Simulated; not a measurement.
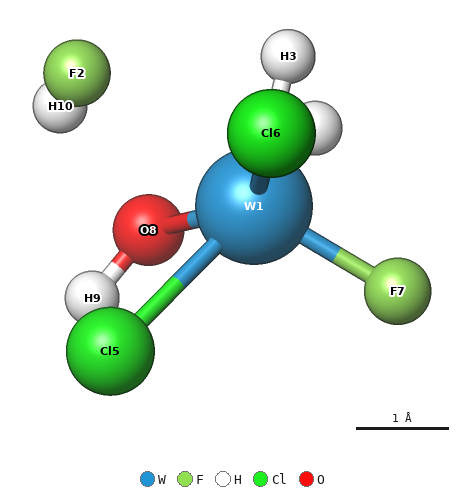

**Figure 1.** The input geometry (ball-and-stick view, seen at a tilt; atoms are numbered from 1 in the order of the input). Sticks mark near contacts. Bond lengths as drawn: Cl–W 2.32 to 2.38 Å, F–H 0.95 Å, F–W 1.82 Å, H–O 0.97 Å, H–W 1.68 to 1.69 Å and O–W 1.96 Å.

## Run report: WH$_{4}$Cl$_{2}$OF$_{2}$, molecular dynamics (part 1 of 5)

- system: WH$_{4}$Cl$_{2}$OF$_{2}$
- method: RKS PBE0/def2-SVP

It belongs to a series of runs on one base structure; here: dynamics from the highest image of the converged band. Figures and captions count atoms from 1; the log counts them from 0 in places.

Input file
```yaml
crystal:
  periodic: [false, false, false]
  atoms:
    - { symbol: W, position_ang: [-0.366482, 0.097309, -0.275911] }
    - { symbol: F, position_ang: [-0.443531, -0.112906, 2.124435] }
    - { symbol: H, position_ang: [1.134026, 0.23725, 0.469793] }
    - { symbol: H, position_ang: [0.695783, 1.410577, -0.142644] }
    - { symbol: Cl, position_ang: [-2.568318, -0.79512, -0.125904] }
    - { symbol: Cl, position_ang: [0.394031, -2.086422, -0.126507] }
    - { symbol: F, position_ang: [-0.110902, 0.246046, -2.071159] }
    - { symbol: O, position_ang: [-1.307217, 1.577155, 0.594094] }
    - { symbol: H, position_ang: [-2.267735, 1.42752, 0.596821] }
    - { symbol: H, position_ang: [-0.847353, 0.745894, 2.12308] }
basis:
  gaussian: { orbitals: def2-SVP }
hamiltonian:
  xc: pbe0
md:
  timestep: 0.5
  n_steps: 200
  ensemble: nve
  temperature: 300.0
  initial_velocities: maxwell_boltzmann
  seed: 11649
```

Hardware: 4 threads of Arm Neoverse V1, 24 GiB of memory available, shared host.

Run as:
```bash
dft run input.yaml --threads 4 --pin off --max-ram 5120MiB --backend cpu --events-out ev --progress --plain --runs-dir out
```

Log
```
Engine: dft, aarch64-unknown-linux-gnu
Functional definition: PBE0
  parameter a = 0.25
  parameter kappa = 0.804
  parameter beta = 0.06672455060314922
  exchange = (1 - a)*pbe_x(kappa = kappa, mu = beta*pi^2/3) + a*exact_x
  correlation = pbe_c(beta = beta)
1334 factors; integrals over basis functions are off by at most 2.9e-4 eV
mean field evaluation 1: about -34383.0414 eV, gradient 6.4e1 eV
mean field evaluation 2: about -34284.9810 eV, gradient 2.3e2 eV
mean field evaluation 4: about -34389.8126 eV, gradient 2.0e1 eV
mean field evaluation 8: about -34390.4866 eV, gradient 5.7e-1 eV
mean field evaluation 16: about -34390.5756 eV, gradient 6.9e-4 eV
mean field -34390.57561443 eV, -1263.8303430608 hartree, gradient 1.2e-5 eV, S^2 0.000000; 0 other end points of the search recorded, 0 dependent functions left out
the calculation of the forces begins
reference -34390.57566672 eV, -1263.8303449827 hartree; 39, 39 occupied and 91, 91 virtual orbitals, 1334 factors
md step     0: t =     0.00 fs  T =   300.0 K  F+E_penalty+E_count = -34390.57561443 eV  E_kin = 0.310224 eV  conserved = -34390.26539043 eV  (35 SCF iters)
these checks for a lower state are left out or cut short: starts, cluster_reference, orbital_swaps, neighbouring_geometries, increment
1334 factors; integrals over basis functions are off by at most 2.9e-4 eV
mean field -34390.57329973 eV, -1263.8302579973 hartree, gradient 1.8e-5 eV, S^2 0.000000; 0 other end points of the search recorded, 0 dependent functions left out
the calculation of the forces begins
reference -34390.57335201 eV, -1263.8302599186 hartree; 39, 39 occupied and 91, 91 virtual orbitals, 1334 factors
md step     1: t =     0.50 fs  T =   297.8 K  F+E_penalty+E_count = -34390.57329973 eV  E_kin = 0.307929 eV  conserved = -34390.26537109 eV  (39 SCF iters)
[... from here on the SCF iterations and repeated set-up lines of each step are left out, up to the last step ...]
md step     2: t =     1.00 fs  T =   291.4 K  F+E_penalty+E_count = -34390.56666538 eV  E_kin = 0.301351 eV  conserved = -34390.26531435 eV  (39 SCF iters)
md step     3: t =     1.50 fs  T =   281.8 K  F+E_penalty+E_count = -34390.55661680 eV  E_kin = 0.291384 eV  conserved = -34390.26523312 eV  (39 SCF iters)
md step     4: t =     2.00 fs  T =   270.1 K  F+E_penalty+E_count = -34390.54444707 eV  E_kin = 0.279303 eV  conserved = -34390.26514444 eV  (39 SCF iters)
md step     5: t =     2.50 fs  T =   257.7 K  F+E_penalty+E_count = -34390.53156839 eV  E_kin = 0.266504 eV  conserved = -34390.26506471 eV  (39 SCF iters)
md step     6: t =     3.00 fs  T =   245.9 K  F+E_penalty+E_count = -34390.51924959 eV  E_kin = 0.254243 eV  conserved = -34390.26500650 eV  (38 SCF iters)
md step     7: t =     3.50 fs  T =   235.4 K  F+E_penalty+E_count = -34390.50841811 eV  E_kin = 0.243442 eV  conserved = -34390.26497575 eV  (38 SCF iters)
md step     8: t =     4.00 fs  T =   226.9 K  F+E_penalty+E_count = -34390.49956715 eV  E_kin = 0.234596 eV  conserved = -34390.26497118 eV  (38 SCF iters)
md step     9: t =     4.50 fs  T =   220.3 K  F+E_penalty+E_count = -34390.49277498 eV  E_kin = 0.227789 eV  conserved = -34390.26498621 eV  (38 SCF iters)
md step    10: t =     5.00 fs  T =   215.5 K  F+E_penalty+E_count = -34390.48780630 eV  E_kin = 0.222794 eV  conserved = -34390.26501264 eV  (39 SCF iters)
md step    11: t =     5.50 fs  T =   212.0 K  F+E_penalty+E_count = -34390.48423764 eV  E_kin = 0.219193 eV  conserved = -34390.26504419 eV  (38 SCF iters)
md step    12: t =     6.00 fs  T =   209.3 K  F+E_penalty+E_count = -34390.48154980 eV  E_kin = 0.216470 eV  conserved = -34390.26507999 eV  (37 SCF iters)
md step    13: t =     6.50 fs  T =   207.0 K  F+E_penalty+E_count = -34390.47915533 eV  E_kin = 0.214035 eV  conserved = -34390.26512027 eV  (37 SCF iters)
md step    14: t =     7.00 fs  T =   204.3 K  F+E_penalty+E_count = -34390.47639666 eV  E_kin = 0.211233 eV  conserved = -34390.26516403 eV  (37 SCF iters)
md step    15: t =     7.50 fs  T =   200.5 K  F+E_penalty+E_count = -34390.47256995 eV  E_kin = 0.207365 eV  conserved = -34390.26520486 eV  (37 SCF iters)
md step    16: t =     8.00 fs  T =   195.1 K  F+E_penalty+E_count = -34390.46702664 eV  E_kin = 0.201795 eV  conserved = -34390.26523202 eV  (37 SCF iters)
md step    17: t =     8.50 fs  T =   187.7 K  F+E_penalty+E_count = -34390.45934348 eV  E_kin = 0.194109 eV  conserved = -34390.26523404 eV  (37 SCF iters)
md step    18: t =     9.00 fs  T =   178.2 K  F+E_penalty+E_count = -34390.44949983 eV  E_kin = 0.184295 eV  conserved = -34390.26520444 eV  (35 SCF iters)
md step    19: t =     9.50 fs  T =   167.1 K  F+E_penalty+E_count = -34390.43797953 eV  E_kin = 0.172835 eV  conserved = -34390.26514465 eV  (37 SCF iters)
md step    20: t =    10.00 fs  T =   155.4 K  F+E_penalty+E_count = -34390.42574565 eV  E_kin = 0.160681 eV  conserved = -34390.26506438 eV  (37 SCF iters)
md step    21: t =    10.50 fs  T =   144.2 K  F+E_penalty+E_count = -34390.41408386 eV  E_kin = 0.149105 eV  conserved = -34390.26497914 eV  (37 SCF iters)
md step    22: t =    11.00 fs  T =   134.9 K  F+E_penalty+E_count = -34390.40435470 eV  E_kin = 0.139448 eV  conserved = -34390.26490643 eV  (37 SCF iters)
md step    23: t =    11.50 fs  T =   128.5 K  F+E_penalty+E_count = -34390.39771798 eV  E_kin = 0.132857 eV  conserved = -34390.26486068 eV  (37 SCF iters)
md step    24: t =    12.00 fs  T =   125.8 K  F+E_penalty+E_count = -34390.39490103 eV  E_kin = 0.130050 eV  conserved = -34390.26485055 eV  (38 SCF iters)
md step    25: t =    12.50 fs  T =   126.9 K  F+E_penalty+E_count = -34390.39606499 eV  E_kin = 0.131189 eV  conserved = -34390.26487630 eV  (39 SCF iters)
md step    26: t =    13.00 fs  T =   131.4 K  F+E_penalty+E_count = -34390.40080241 eV  E_kin = 0.135872 eV  conserved = -34390.26493062 eV  (38 SCF iters)
md step    27: t =    13.50 fs  T =   138.5 K  F+E_penalty+E_count = -34390.40825603 eV  E_kin = 0.143255 eV  conserved = -34390.26500098 eV  (38 SCF iters)
md step    28: t =    14.00 fs  T =   147.2 K  F+E_penalty+E_count = -34390.41731306 eV  E_kin = 0.152238 eV  conserved = -34390.26507471 eV  (37 SCF iters)
md step    29: t =    14.50 fs  T =   156.3 K  F+E_penalty+E_count = -34390.42680331 eV  E_kin = 0.161661 eV  conserved = -34390.26514251 eV  (37 SCF iters)
md step    30: t =    15.00 fs  T =   164.8 K  F+E_penalty+E_count = -34390.43564454 eV  E_kin = 0.170445 eV  conserved = -34390.26519994 eV  (38 SCF iters)
md step    31: t =    15.50 fs  T =   171.8 K  F+E_penalty+E_count = -34390.44291880 eV  E_kin = 0.177674 eV  conserved = -34390.26524450 eV  (38 SCF iters)
md step    32: t =    16.00 fs  T =   176.6 K  F+E_penalty+E_count = -34390.44791543 eV  E_kin = 0.182642 eV  conserved = -34390.26527309 eV  (38 SCF iters)
md step    33: t =    16.50 fs  T =   178.8 K  F+E_penalty+E_count = -34390.45018571 eV  E_kin = 0.184906 eV  conserved = -34390.26527966 eV  (38 SCF iters)
md step    34: t =    17.00 fs  T =   178.3 K  F+E_penalty+E_count = -34390.44963037 eV  E_kin = 0.184371 eV  conserved = -34390.26525918 eV  (38 SCF iters)
md step    35: t =    17.50 fs  T =   175.4 K  F+E_penalty+E_count = -34390.44657957 eV  E_kin = 0.181369 eV  conserved = -34390.26521039 eV  (38 SCF iters)
md step    36: t =    18.00 fs  T =   170.8 K  F+E_penalty+E_count = -34390.44180603 eV  E_kin = 0.176666 eV  conserved = -34390.26514001 eV  (38 SCF iters)
md step    37: t =    18.50 fs  T =   165.7 K  F+E_penalty+E_count = -34390.43642033 eV  E_kin = 0.171358 eV  conserved = -34390.26506193 eV  (35 SCF iters)
md step    38: t =    19.00 fs  T =   161.2 K  F+E_penalty+E_count = -34390.43165402 eV  E_kin = 0.166660 eV  conserved = -34390.26499364 eV  (38 SCF iters)
md step    39: t =    19.50 fs  T =   158.2 K  F+E_penalty+E_count = -34390.42858544 eV  E_kin = 0.163634 eV  conserved = -34390.26495102 eV  (38 SCF iters)
md step    40: t =    20.00 fs  T =   157.6 K  F+E_penalty+E_count = -34390.42788966 eV  E_kin = 0.162946 eV  conserved = -34390.26494361 eV  (38 SCF iters)
md step    41: t =    20.50 fs  T =   159.3 K  F+E_penalty+E_count = -34390.42968644 eV  E_kin = 0.164714 eV  conserved = -34390.26497198 eV  (38 SCF iters)
md step    42: t =    21.00 fs  T =   162.9 K  F+E_penalty+E_count = -34390.43352831 eV  E_kin = 0.168500 eV  conserved = -34390.26502794 eV  (39 SCF iters)
md step    43: t =    21.50 fs  T =   167.7 K  F+E_penalty+E_count = -34390.43852732 eV  E_kin = 0.173430 eV  conserved = -34390.26509712 eV  (39 SCF iters)
md step    44: t =    22.00 fs  T =   172.5 K  F+E_penalty+E_count = -34390.44358047 eV  E_kin = 0.178417 eV  conserved = -34390.26516326 eV  (39 SCF iters)
md step    45: t =    22.50 fs  T =   176.4 K  F+E_penalty+E_count = -34390.44762597 eV  E_kin = 0.182413 eV  conserved = -34390.26521306 eV  (39 SCF iters)
md step    46: t =    23.00 fs  T =   178.5 K  F+E_penalty+E_count = -34390.44985512 eV  E_kin = 0.184615 eV  conserved = -34390.26523974 eV  (38 SCF iters)
md step    47: t =    23.50 fs  T =   178.5 K  F+E_penalty+E_count = -34390.44982219 eV  E_kin = 0.184578 eV  conserved = -34390.26524432 eV  (38 SCF iters)
md step    48: t =    24.00 fs  T =   176.2 K  F+E_penalty+E_count = -34390.44743395 eV  E_kin = 0.182201 eV  conserved = -34390.26523339 eV  (38 SCF iters)
md step    49: t =    24.50 fs  T =   171.8 K  F+E_penalty+E_count = -34390.44285244 eV  E_kin = 0.177638 eV  conserved = -34390.26521439 eV  (39 SCF iters)
md step    50: t =    25.00 fs  T =   165.5 K  F+E_penalty+E_count = -34390.43638137 eV  E_kin = 0.171190 eV  conserved = -34390.26519106 eV  (39 SCF iters)
md step    51: t =    25.50 fs  T =   157.9 K  F+E_penalty+E_count = -34390.42840530 eV  E_kin = 0.163243 eV  conserved = -34390.26516219 eV  (38 SCF iters)
md step    52: t =    26.00 fs  T =   149.2 K  F+E_penalty+E_count = -34390.41940524 eV  E_kin = 0.154282 eV  conserved = -34390.26512333 eV  (39 SCF iters)
md step    53: t =    26.50 fs  T =   140.2 K  F+E_penalty+E_count = -34390.41001878 eV  E_kin = 0.144947 eV  conserved = -34390.26507211 eV  (39 SCF iters)
md step    54: t =    27.00 fs  T =   131.6 K  F+E_penalty+E_count = -34390.40107212 eV  E_kin = 0.136060 eV  conserved = -34390.26501193 eV  (38 SCF iters)
md step    55: t =    27.50 fs  T =   124.3 K  F+E_penalty+E_count = -34390.39352421 eV  E_kin = 0.128571 eV  conserved = -34390.26495281 eV  (38 SCF iters)
md step    56: t =    28.00 fs  T =   119.3 K  F+E_penalty+E_count = -34390.38830863 eV  E_kin = 0.123399 eV  conserved = -34390.26490921 eV  (36 SCF iters)
md step    57: t =    28.50 fs  T =   117.2 K  F+E_penalty+E_count = -34390.38611133 eV  E_kin = 0.121217 eV  conserved = -34390.26489449 eV  (39 SCF iters)
md step    58: t =    29.00 fs  T =   118.2 K  F+E_penalty+E_count = -34390.38716167 eV  E_kin = 0.122245 eV  conserved = -34390.26491656 eV  (39 SCF iters)
md step    59: t =    29.50 fs  T =   122.0 K  F+E_penalty+E_count = -34390.39111157 eV  E_kin = 0.126137 eV  conserved = -34390.26497414 eV  (39 SCF iters)
md step    60: t =    30.00 fs  T =   127.6 K  F+E_penalty+E_count = -34390.39705546 eV  E_kin = 0.131999 eV  conserved = -34390.26505618 eV  (40 SCF iters)
md step    61: t =    30.50 fs  T =   134.0 K  F+E_penalty+E_count = -34390.40370033 eV  E_kin = 0.138555 eV  conserved = -34390.26514525 eV  (39 SCF iters)
md step    62: t =    31.00 fs  T =   139.7 K  F+E_penalty+E_count = -34390.40964512 eV  E_kin = 0.144425 eV  conserved = -34390.26522052 eV  (39 SCF iters)
md step    63: t =    31.50 fs  T =   143.5 K  F+E_penalty+E_count = -34390.41370265 eV  E_kin = 0.148438 eV  conserved = -34390.26526459 eV  (39 SCF iters)
md step    64: t =    32.00 fs  T =   145.0 K  F+E_penalty+E_count = -34390.41517101 eV  E_kin = 0.149903 eV  conserved = -34390.26526830 eV  (39 SCF iters)
md step    65: t =    32.50 fs  T =   143.8 K  F+E_penalty+E_count = -34390.41397562 eV  E_kin = 0.148742 eV  conserved = -34390.26523349 eV  (39 SCF iters)
md step    66: t =    33.00 fs  T =   140.7 K  F+E_penalty+E_count = -34390.41063928 eV  E_kin = 0.145466 eV  conserved = -34390.26517303 eV  (37 SCF iters)
md step    67: t =    33.50 fs  T =   136.3 K  F+E_penalty+E_count = -34390.40609084 eV  E_kin = 0.140986 eV  conserved = -34390.26510442 eV  (37 SCF iters)
md step    68: t =    34.00 fs  T =   131.9 K  F+E_penalty+E_count = -34390.40139052 eV  E_kin = 0.136346 eV  conserved = -34390.26504476 eV  (39 SCF iters)
md step    69: t =    34.50 fs  T =   128.1 K  F+E_penalty+E_count = -34390.39746758 eV  E_kin = 0.132463 eV  conserved = -34390.26500449 eV  (39 SCF iters)
md step    70: t =    35.00 fs  T =   125.7 K  F+E_penalty+E_count = -34390.39495691 eV  E_kin = 0.129971 eV  conserved = -34390.26498599 eV  (39 SCF iters)
md step    71: t =    35.50 fs  T =   124.9 K  F+E_penalty+E_count = -34390.39416089 eV  E_kin = 0.129176 eV  conserved = -34390.26498522 eV  (39 SCF iters)
md step    72: t =    36.00 fs  T =   125.8 K  F+E_penalty+E_count = -34390.39510716 eV  E_kin = 0.130111 eV  conserved = -34390.26499614 eV  (39 SCF iters)
md step    73: t =    36.50 fs  T =   128.3 K  F+E_penalty+E_count = -34390.39763996 eV  E_kin = 0.132626 eV  conserved = -34390.26501364 eV  (39 SCF iters)
md step    74: t =    37.00 fs  T =   132.0 K  F+E_penalty+E_count = -34390.40149400 eV  E_kin = 0.136458 eV  conserved = -34390.26503578 eV  (39 SCF iters)
md step    75: t =    37.50 fs  T =   136.6 K  F+E_penalty+E_count = -34390.40632434 eV  E_kin = 0.141262 eV  conserved = -34390.26506249 eV  (34 SCF iters)
md step    76: t =    38.00 fs  T =   141.8 K  F+E_penalty+E_count = -34390.41170342 eV  E_kin = 0.146609 eV  conserved = -34390.26509478 eV  (38 SCF iters)
md step    77: t =    38.50 fs  T =   147.0 K  F+E_penalty+E_count = -34390.41710866 eV  E_kin = 0.151977 eV  conserved = -34390.26513213 eV  (38 SCF iters)
md step    78: t =    39.00 fs  T =   151.6 K  F+E_penalty+E_count = -34390.42193413 eV  E_kin = 0.156763 eV  conserved = -34390.26517119 eV  (37 SCF iters)
md step    79: t =    39.50 fs  T =   155.1 K  F+E_penalty+E_count = -34390.42554829 eV  E_kin = 0.160343 eV  conserved = -34390.26520546 eV  (37 SCF iters)
md step    80: t =    40.00 fs  T =   156.8 K  F+E_penalty+E_count = -34390.42740150 eV  E_kin = 0.162175 eV  conserved = -34390.26522647 eV  (37 SCF iters)
md step    81: t =    40.50 fs  T =   156.6 K  F+E_penalty+E_count = -34390.42716225 eV  E_kin = 0.161936 eV  conserved = -34390.26522659 eV  (37 SCF iters)
md step    82: t =    41.00 fs  T =   154.4 K  F+E_penalty+E_count = -34390.42483644 eV  E_kin = 0.159634 eV  conserved = -34390.26520249 eV  (37 SCF iters)
md step    83: t =    41.50 fs  T =   150.5 K  F+E_penalty+E_count = -34390.42081577 eV  E_kin = 0.155658 eV  conserved = -34390.26515826 eV  (37 SCF iters)
md step    84: t =    42.00 fs  T =   145.7 K  F+E_penalty+E_count = -34390.41581478 eV  E_kin = 0.150711 eV  conserved = -34390.26510386 eV  (37 SCF iters)
md step    85: t =    42.50 fs  T =   140.9 K  F+E_penalty+E_count = -34390.41070757 eV  E_kin = 0.145655 eV  conserved = -34390.26505268 eV  (37 SCF iters)
md step    86: t =    43.00 fs  T =   136.6 K  F+E_penalty+E_count = -34390.40631776 eV  E_kin = 0.141302 eV  conserved = -34390.26501544 eV  (37 SCF iters)
md step    87: t =    43.50 fs  T =   133.7 K  F+E_penalty+E_count = -34390.40324705 eV  E_kin = 0.138250 eV  conserved = -34390.26499750 eV  (37 SCF iters)
md step    88: t =    44.00 fs  T =   132.3 K  F+E_penalty+E_count = -34390.40179542 eV  E_kin = 0.136798 eV  conserved = -34390.26499729 eV  (37 SCF iters)
md step    89: t =    44.50 fs  T =   132.5 K  F+E_penalty+E_count = -34390.40197932 eV  E_kin = 0.136969 eV  conserved = -34390.26501057 eV  (37 SCF iters)
md step    90: t =    45.00 fs  T =   134.0 K  F+E_penalty+E_count = -34390.40359786 eV  E_kin = 0.138564 eV  conserved = -34390.26503374 eV  (37 SCF iters)
md step    91: t =    45.50 fs  T =   136.6 K  F+E_penalty+E_count = -34390.40629522 eV  E_kin = 0.141231 eV  conserved = -34390.26506441 eV  (37 SCF iters)
md step    92: t =    46.00 fs  T =   139.7 K  F+E_penalty+E_count = -34390.40959882 eV  E_kin = 0.144498 eV  conserved = -34390.26510097 eV  (37 SCF iters)
md step    93: t =    46.50 fs  T =   142.9 K  F+E_penalty+E_count = -34390.41294522 eV  E_kin = 0.147804 eV  conserved = -34390.26514116 eV  (37 SCF iters)
md step    94: t =    47.00 fs  T =   145.6 K  F+E_penalty+E_count = -34390.41571930 eV  E_kin = 0.150540 eV  conserved = -34390.26517894 eV  (35 SCF iters)
md step    95: t =    47.50 fs  T =   147.1 K  F+E_penalty+E_count = -34390.41733357 eV  E_kin = 0.152126 eV  conserved = -34390.26520770 eV  (37 SCF iters)
md step    96: t =    48.00 fs  T =   147.1 K  F+E_penalty+E_count = -34390.41733504 eV  E_kin = 0.152115 eV  conserved = -34390.26521987 eV  (38 SCF iters)
md step    97: t =    48.50 fs  T =   145.4 K  F+E_penalty+E_count = -34390.41552336 eV  E_kin = 0.150314 eV  conserved = -34390.26520968 eV  (38 SCF iters)
md step    98: t =    49.00 fs  T =   142.0 K  F+E_penalty+E_count = -34390.41204166 eV  E_kin = 0.146866 eV  conserved = -34390.26517592 eV  (38 SCF iters)
md step    99: t =    49.50 fs  T =   137.6 K  F+E_penalty+E_count = -34390.40740047 eV  E_kin = 0.142277 eV  conserved = -34390.26512351 eV  (39 SCF iters)
md step   100: t =    50.00 fs  T =   132.8 K  F+E_penalty+E_count = -34390.40240478 eV  E_kin = 0.137342 eV  conserved = -34390.26506321 eV  (39 SCF iters)
md step   101: t =    50.50 fs  T =   128.6 K  F+E_penalty+E_count = -34390.39798114 eV  E_kin = 0.132970 eV  conserved = -34390.26501073 eV  (39 SCF iters)
md step   102: t =    51.00 fs  T =   125.7 K  F+E_penalty+E_count = -34390.39493586 eV  E_kin = 0.129955 eV  conserved = -34390.26498089 eV  (39 SCF iters)
md step   103: t =    51.50 fs  T =   124.5 K  F+E_penalty+E_count = -34390.39372589 eV  E_kin = 0.128744 eV  conserved = -34390.26498173 eV  (39 SCF iters)
md step   104: t =    52.00 fs  T =   125.1 K  F+E_penalty+E_count = -34390.39433554 eV  E_kin = 0.129325 eV  conserved = -34390.26501041 eV  (39 SCF iters)
md step   105: t =    52.50 fs  T =   126.9 K  F+E_penalty+E_count = -34390.39631974 eV  E_kin = 0.131266 eV  conserved = -34390.26505376 eV  (39 SCF iters)
md step   106: t =    53.00 fs  T =   129.5 K  F+E_penalty+E_count = -34390.39900026 eV  E_kin = 0.133905 eV  conserved = -34390.26509527 eV  (39 SCF iters)
md step   107: t =    53.50 fs  T =   132.1 K  F+E_penalty+E_count = -34390.40172209 eV  E_kin = 0.136600 eV  conserved = -34390.26512183 eV  (39 SCF iters)
md step   108: t =    54.00 fs  T =   134.3 K  F+E_penalty+E_count = -34390.40405746 eV  E_kin = 0.138928 eV  conserved = -34390.26512913 eV  (39 SCF iters)
md step   109: t =    54.50 fs  T =   136.1 K  F+E_penalty+E_count = -34390.40587765 eV  E_kin = 0.140756 eV  conserved = -34390.26512175 eV  (39 SCF iters)
md step   110: t =    55.00 fs  T =   137.5 K  F+E_penalty+E_count = -34390.40728557 eV  E_kin = 0.142176 eV  conserved = -34390.26510987 eV  (39 SCF iters)
md step   111: t =    55.50 fs  T =   138.6 K  F+E_penalty+E_count = -34390.40846111 eV  E_kin = 0.143357 eV  conserved = -34390.26510368 eV  (39 SCF iters)
```

The PBE0/def2-SVP dynamics run behind this (10 atoms in its input) needed 12 min of wall time on 4 threads of Arm Neoverse V1. The machine was shared with other jobs. The program was a development build.
